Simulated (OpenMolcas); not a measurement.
Excited-state calculation, with input and output: OF$_{2}$ (part 1 of 2)

System: OF$_{2}$ (oxygen difluoride), SMILES FOF.
Method: RASSCF/ANO-RCC-VTZP, DKH2 (OpenMolcas 26.06).

The geometry comes from this level: PBE0-D4/def2-TZVP.

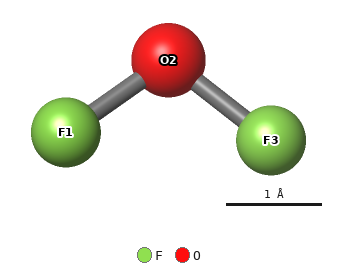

The structure (ball-and-stick view, seen at a tilt; atoms are numbered from 1 in the order of the input). Bond lengths as drawn: F–O 1.38 Å.

## Input file
```
&GATEWAY
Coord
3
bohr
F      1.80145702    -0.64243129     0.92269657
O      0.00098266     1.06563546     0.11723861
F     -1.80243967    -0.42322306    -1.03993518
Basis = ANO-RCC-VTZP
Group = NoSym
RICD
&SEWARD
&RASSCF
FileOrb = $CurrDir/step2.RasOrb
Spin = 1
Nactel = 6 1 1
Inactive = 10
Ras1 = 3
Ras2 = 0
Ras3 = 7
CIRoot = 3 3 1
OrbListing = Nothing
OrbAppear = Compact
```

Command:
```bash
export MOLCAS_MEM=1860
pymolcas step4.input > step4.log
```

## Log
```
--- Start Module: gateway ---

                                              &GATEWAY

                       available to each process: 1.9 GB of memory, 1 thread

++    Symmetry information:
      ---------------------

                    Character Table for C1

                             E
                    a        1  x, y, xy, Rz, z, xz, Ry, yz, Rx, I
--

++    Basis set information:
      ----------------------

      Basis set label: F.ANO-RCC...4S3P2D1F.

      Electronic valence basis set:
      ------------------
      Associated Effective Charge   9.000000 au
      Associated Actual Charge      9.000000 au
      Nuclear Model: Point charge

      Shell  nPrim  nBasis  Cartesian Spherical Contaminant
         s      14       4        X
         p       9       3        X
         d       4       2                 X
         f       3       1                 X

      Basis set label: O.ANO-RCC...4S3P2D1F.

      Electronic valence basis set:
      ------------------
      Associated Effective Charge   8.000000 au
      Associated Actual Charge      8.000000 au
      Nuclear Model: Point charge

      Shell  nPrim  nBasis  Cartesian Spherical Contaminant
         s      14       4        X
         p       9       3        X
         d       4       2                 X
         f       3       1                 X

      Basis set label: F.ANO-RCC...4S3P2D1F.

      Electronic valence basis set:
      ------------------
      Associated Effective Charge   9.000000 au
      Associated Actual Charge      9.000000 au
      Nuclear Model: Point charge

      Shell  nPrim  nBasis  Cartesian Spherical Contaminant
         s      14       4        X
         p       9       3        X
         d       4       2                 X
         f       3       1                 X
--

++    Molecular structure info:
      -------------------------

                    ************************************************
                    **** Cartesian Coordinates / bohr, angstrom ****
                    ************************************************

     Center  Label                x              y              z                     x              y              z
        1      F1               1.801457      -0.642431       0.922697              0.953290      -0.339960       0.488270
        2      O2               0.000983       1.065635       0.117239              0.000520       0.563910       0.062040
        3      F3              -1.802440      -0.423223      -1.039935             -0.953810      -0.223960      -0.550310

                    ***************************************
                    *    InterNuclear Distances / bohr    *
                    ***************************************

               1 F1            2 O2            3 F3
    1 F1       0.000000
    2 O2       2.609207        0.000000
    3 F3       4.109507        2.609230        0.000000

                    *******************************************
                    *    InterNuclear Distances / angstrom    *
                    *******************************************

               1 F1            2 O2            3 F3
    1 F1       0.000000
    2 O2       1.380733        0.000000
    3 F3       2.174657        1.380745        0.000000

                    **************************************
                    *    Valence Bond Angles / degree    *
                    **************************************
                          Atom centers                 Phi
                      1 F1       2 O2       3 F3       103.90
--

            Nuclear Potential Energy             74.89932647 au

--- Stop Module: gateway /rc=_RC_ALL_IS_WELL_ ---

--- Start Module: seward ---

                                              &SEWARD

                       available to each process: 1.9 GB of memory, 1 thread

               SEWARD will generate:
                  Multipole Moment integrals up to order  2
                  Kinetic Energy integrals
                  Nuclear Attraction integrals (point charge)
                  One-Electron Hamiltonian integrals
                  Velocity integrals
                  Relativistic Douglas-Kroll-Hess integrals:
                    - Parametrization         : EXP
                    - DKH order of Hamiltonian: 2
                    - DKH order of Properties : 0
                         - multipole moment operators
                         - electric potential operators
                         - contact operators
                  Orbital angular momentum around ( -0.0001  -0.0593  -0.0065 )
                  Velocity quadrupole around ( -0.0001  -0.0593  -0.0065 )
                  Atomic mean-field integrals
                  RI decomposed two-electron repulsion integrals stored Cholesky style
                   - acCD auxiliary basis
                   - CD Threshold:   1.00E-04

                   Integrals are discarded if absolute value <: 1.00E-14
                   Integral cutoff threshold is set to       <: 1.00E-16

            Nuclear Potential Energy             74.89932647 au

      Basis set specifications :
      Symmetry species         a
      Basis functions           90

--- Stop Module: seward /rc=_RC_ALL_IS_WELL_ ---
--- Module seward spent 1 second ---

--- Start Module: rasscf ---

                                              &RASSCF

                       available to each process: 1.9 GB of memory, 1 thread

      Header of the ONEINT file:
      --------------------------

      OrdInt status: non-squared

      Cartesian coordinates in angstrom:
      -----------------------------------------------------
      No.  Label        X            Y            Z
      -----------------------------------------------------
       1   F1         0.95329000  -0.33996000   0.48827000
       2   O2         0.00052000   0.56391000   0.06204000
       3   F3        -0.95381000  -0.22396000  -0.55031000
      -----------------------------------------------------
      Nuclear repulsion energy =   74.89932647

++    Wave function specifications:
      -----------------------------

      Number of closed shell electrons          20
      Number of electrons in active shells       6
      Max number of holes in RAS1 space          1
      Max nr of electrons in RAS3 space          1
      Number of inactive orbitals               10
      Number of active orbitals                 10
      Number of secondary orbitals              70
      Spin quantum number                      0.0
      State symmetry                             1
--

++    Orbital specifications:
      -----------------------

      Symmetry species                           1
                                                 a
      Frozen orbitals                            0
      Inactive orbitals                         10
      Active orbitals                           10
      RAS1 orbitals                              3
      RAS2 orbitals                              0
      RAS3 orbitals                              7
      Secondary orbitals                        70
      Deleted orbitals                           0
      Number of basis functions                 90
--

++    CI expansion specifications:
      ----------------------------

      Number of CSFs                            22
      Number of spin combinations               22
      Number of determinants                    43
      Number of root(s) required                 3
      Root chosen for geometry opt.              3
      CI roots used                              1     2     3
      weights                                0.333 0.333 0.333
      highest root included in the CI            3
      max. size of the explicit Hamiltonian     22
--

++    Optimization specifications:
      ----------------------------

      RASSCF algorithm: LK RI/DF
      Maximum number of macro iterations       200
      Maximum number of SX iterations          100
      Threshold for RASSCF energy            1.000E-08
      Threshold for max MO rotation          1.000E-01
      Threshold for max BLB element          1.000E-04
      Level shift parameter                  5.000E-01
      Make Quasi-Newton update
--

      The MO-coefficients are taken from the file:
      step2.RasOrb
      Title: RASSCF average (pseudo-natural) orbitals

      Total molecular charge    0.00

      ************************************************************************************************************************
      *                                            Wave function control section                                             *
      ************************************************************************************************************************

                                         RASSCF iterations: Energy and convergence statistics
                                         ----------------------------------------------------
```

Timing: the OpenMolcas run behind this (3 atoms in its input) needed 17 s of wall time on one thread of Arm Neoverse V2. The host was shared with other jobs.
